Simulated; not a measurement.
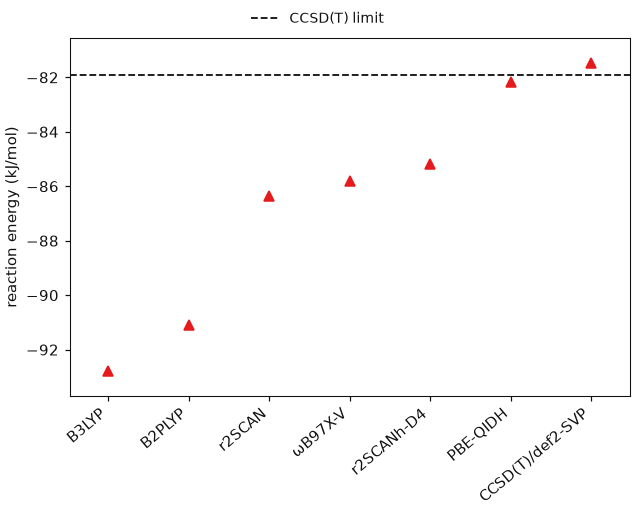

Electronic reaction energy of CH₈GeOSi (C[SiH2][GeH2][OH]) + H₂O (O) → GeSiH₆O₂ (O[SiH2][GeH2][OH]) + CH₄ (C) (SMILES in brackets) at several levels (functionals in def2-TZVPP unless a basis is named), isolated molecules at PBE0-D4 triple-zeta geometries, minima by their frequencies, no zero-point or thermal terms. The line is frozen-core CCSD(T) at the basis limit (MP2 extrapolated from triple and quadruple zeta, plus CCSD(T) less MP2 in a smaller set). B2PLYP and PBE-QIDH hold a correlation term that converges slowly with the basis, so part of the distance to the limit is basis error. No dispersion term is added to B3LYP, B2PLYP, r2SCAN and PBE-QIDH. The distance of CCSD(T)/def2-SVP to the limit includes basis error.

### Which level comes closest to the line (CCSD(T) limit), and which misses most?

Closest PBE-QIDH (−82.2 kJ/mol), against −81.9 kJ/mol; farthest B3LYP (−92.8 kJ/mol).

### What do zero-point energy and temperature add?

Zero-point change 1.6 kJ/mol; at 298.15 K and 1 bar the CCSD(T) limit plus thermal terms gives an enthalpy of reaction of −81.2 and a free energy of −78.9 kJ/mol (harmonic PBE0-D4 modes, ideal gas).

Note: no scalar relativity up to krypton; outer-core shells are correlated without core-valence functions, which makes the correlated values less sure; one conformer of each flexible molecule.
